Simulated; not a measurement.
```sh
dft run in.yaml --threads 2 --pin off --events-out ev --progress --plain --max-ram 4352MiB
```

```yaml
crystal:
  periodic: [false, false, false]
  atoms:
    - {symbol: C, position_ang: [-1.087381, 0.695623, 0.379972]}
    - {symbol: Si, position_ang: [0.612695, 0.634706, 0.140189]}
    - {symbol: Mg, position_ang: [2.149360, -2.093375, -1.034475]}
    - {symbol: O, position_ang: [1.352638, -0.537302, -0.662224]}
    - {symbol: H, position_ang: [-1.534513, 1.596254, 0.788624]}
    - {symbol: H, position_ang: [-1.780773, -0.072692, 0.059514]}
    - {symbol: H, position_ang: [1.538696, 1.612353, 0.732938]}
basis:
  gaussian: {orbitals: def2-TZVPP}
total_charge: 1
hamiltonian: {xc: pbe0, dispersion: d4}
output: {orbitals: {seedname: orbitals}}
```

Work out the structure from the coordinates.

It has 7 atoms: 1 carbon, 3 hydrogen, 1 magnesium, 1 oxygen and 1 silicon (CH3MgOSi(+)). The point group is C1. Coordination, clear cases only: 1 C trigonal planar; 1 Si trigonal planar.

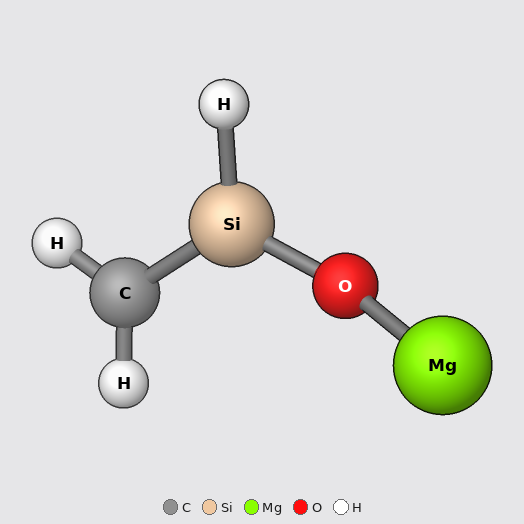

Cost: the PBE0-D4/def2-TZVPP run behind this (7 atoms in its input) took 7 s of wall time on 2 threads of Arm Neoverse V1. The host was shared, so the time is rough. The program was a development build.
